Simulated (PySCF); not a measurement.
# BPH3Br (SMILES PBBr) at BP86/6-31G(d) (spherical functions)

Aim: the vertical singlet–triplet gap of BPH3Br at BP86/6-31G* (spherical functions), from 2 runs. The job is set up through a Python script.

Program for the calculation: PySCF 2.14.0.

## 1. The molecule

The species is BPH3Br (6 atoms), meant as a singlet with charge 0. SMILES: `PBBr`. The shape is that of a GFN2-xTB optimisation. This is one conformer, not always the lowest.

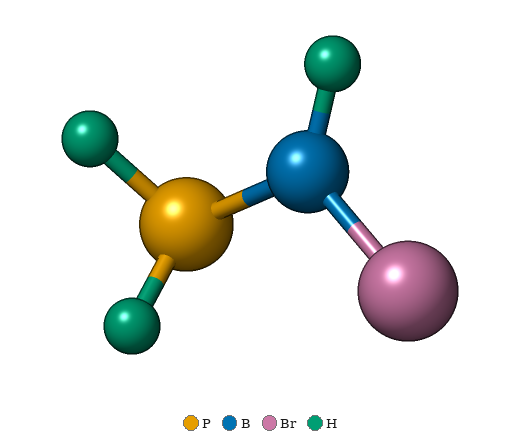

The structure, seen from a chosen angle (phosphorus amber, boron blue, bromine pink, hydrogen teal).

## 2. The energy at BP86/6-31G(d) (spherical functions)

Input file calc.py:

```python
from pyscf import gto, dft

mol = gto.Mole()
mol.atom = [
    ('P', (-1.048140, 0.256160, -0.357290)),
    ('B', (0.444350, -0.389840, 0.561360)),
    ('Br', (1.506080, 0.771510, 1.562750)),
    ('H', (-1.001700, -0.508820, -1.503720)),
    ('H', (-0.543730, 1.412840, -0.914950)),
    ('H', (0.643140, -1.541840, 0.651840)),
]
mol.spin = 0
mol.basis = '6-31g*'
mol.max_memory = 1860
mol.verbose = 3
mol.build()

ks = dft.RKS(mol)
ks.xc = 'bp86'
ks.conv_tol = 1e-10
ks.grids.level = 1
ks.kernel()
if not ks.converged:
    ks = ks.newton().run(ks.mo_coeff, ks.mo_occ)

etot = ks.e_tot
print('E(%s) = %.9f' % ('BP86', etot))
```

Command:

```bash
$ OMP_NUM_THREADS=1 python calc.py
```

Standard output:

```text
converged SCF energy = -2942.15314594945
E(BP86) = -2942.153145949
```

It took 2.2 s on 1 thread of Intel Xeon Platinum 8488C (Sapphire Rapids), shared host; peak memory 0.2 GiB.

## 3. The triplet

Input file job.py:

```python
from pyscf import gto, dft

mol = gto.M(
    atom='''
P     -1.980698     0.484072    -0.675180
B      0.839700    -0.736691     1.060817
Br     2.846079     1.457943     2.953170
H     -1.892939    -0.961530    -2.841619
H     -1.027501     2.669881    -1.729005
H      1.215358    -2.913655     1.231799
''',
    verbose=3,
    basis='6-31g*',
    spin=2,
    unit='bohr',
    max_memory=1860,
)

mf = dft.UKS(mol)
mf.xc = 'bp86'
mf.conv_tol = 1e-10
mf.grids.level = 1
mf.kernel()
if not mf.converged:
    mf = mf.newton().run(mf.mo_coeff, mf.mo_occ)

e_tot = mf.e_tot
print('Final energy', e_tot)
```

Command:

```bash
$ OMP_NUM_THREADS=1 python job.py
```

Standard output:

```text
WARN: HOMO -0.137110070622232 >= LUMO -0.28060787592071

WARN: HOMO -0.0341817412474761 >= LUMO -0.183000800834383

WARN: HOMO -0.0939082858134599 >= LUMO -0.213537033735843

WARN: HOMO -0.103358600730528 >= LUMO -0.227784707450277

WARN: HOMO -0.102141380489845 >= LUMO -0.231020645120874

WARN: HOMO -0.100299505314327 >= LUMO -0.228630762839023

WARN: HOMO -0.102151896806042 >= LUMO -0.230252630877573

WARN: HOMO -0.102130976080577 >= LUMO -0.230160721623425

WARN: HOMO -0.102232220777776 >= LUMO -0.230148796321339

WARN: HOMO -0.102271123548969 >= LUMO -0.230156983058337

WARN: HOMO -0.102262567504657 >= LUMO -0.230150825037522

WARN: HOMO -0.102262804982617 >= LUMO -0.230151219688929

WARN: HOMO -0.102264028969148 >= LUMO -0.230151549351839

WARN: HOMO -0.102263061335912 >= LUMO -0.230151233686364

converged SCF energy = -2942.02223418968  <S^2> = 2.0035517  2S+1 = 3.0023668
Final energy -2942.0222341896806
```

It took 3.3 s on 1 thread of Intel Xeon Platinum 8488C (Sapphire Rapids), shared host; peak memory 0.21 GiB.

## 4. Results

At BP86/6-31G* (spherical functions):

| quantity | value |
| --- | --- |
| singlet: total energy | -2942.15315 Eh |
| singlet: dipole moment | 1.12 D |
| singlet: HOMO energy | -6.39 eV |
| singlet: LUMO energy | -2.62 eV |
| singlet: HOMO–LUMO gap | 3.77 eV |
| triplet: total energy | -2942.02223 Eh |
| triplet: dipole moment | 2.08 D |
| triplet: HOMO energy (highest over α and β) | -2.78 eV |
| triplet: ⟨S²⟩ | 2.004 |
| vertical energy of the triplet above the singlet | 3.562 eV |

In words: At this shape the triplet lies 3.56 eV (344 kJ/mol) above the singlet.
